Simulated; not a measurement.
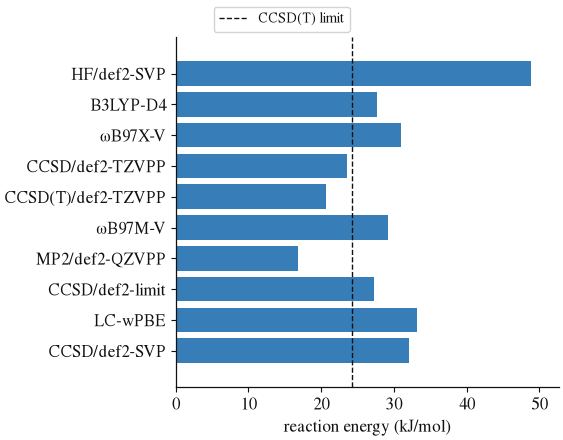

Electronic reaction energy of CdF₂ ([F][Cd][F]) + H₂O (O) → CdHOF ([OH][Cd][F]) + HF (F) (SMILES in brackets) at several levels (functionals in def2-TZVPP unless a basis is named), isolated molecules at PBE0-D4 triple-zeta geometries, minima by their frequencies, no zero-point or thermal terms. The line is frozen-core CCSD(T) at the basis limit (MP2 extrapolated from triple and quadruple zeta, plus CCSD(T) less MP2 in a smaller set). No dispersion term is added to LC-wPBE. The distance of HF/def2-SVP, CCSD/def2-TZVPP, CCSD(T)/def2-TZVPP, MP2/def2-QZVPP and CCSD/def2-SVP to the limit includes basis error. Core potentials past Kr.

What range do the values span, the line included?

From 16.8 kJ/mol (MP2/def2-QZVPP) to 48.8 kJ/mol (HF/def2-SVP).

Which level comes closest to the line (CCSD(T) limit), and which misses most?

Closest CCSD/def2-TZVPP (23.6 kJ/mol), against 24.3 kJ/mol; farthest HF/def2-SVP (48.8 kJ/mol).

Caveats: outer-core shells are correlated without core-valence functions, which makes the correlated values less sure.
